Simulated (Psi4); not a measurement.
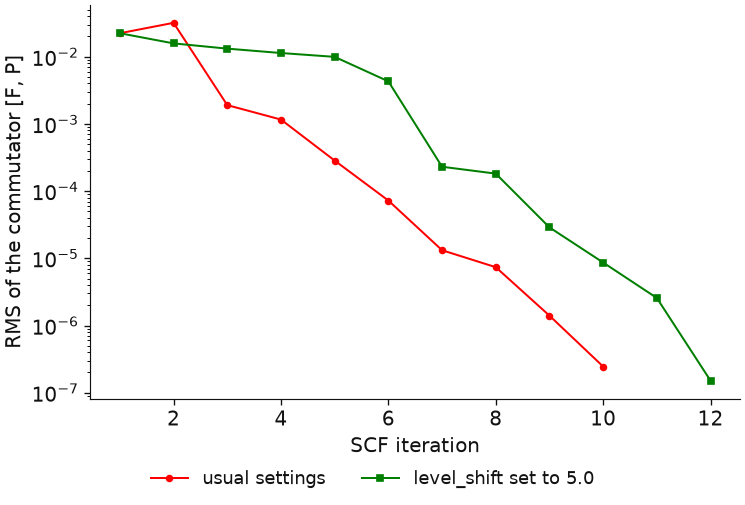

Two SCF runs that differ in one setting.
CH3Cl2Pb (SMILES [CH3][Pb-]([Cl])[Cl]) (charge −1); RKS MOHLYP, LANL2DZ in Psi4.

Q: Which runs converged, and in how many iterations?

A: “usual settings” converged in 10 iterations. “level_shift set to 5.0” converged in 12 iterations. A level shift pushes the empty orbitals up, which shortens each step: safer, but slower. Both end at the same energy within 1 meV.

Cost: of two timed runs behind this (inputs of 7 atoms), the shorter needed 6.9 s of wall time and the longer 7.2 s, on one thread of Intel Xeon 6975P-C (Granite Rapids). The hosts were shared with other jobs.
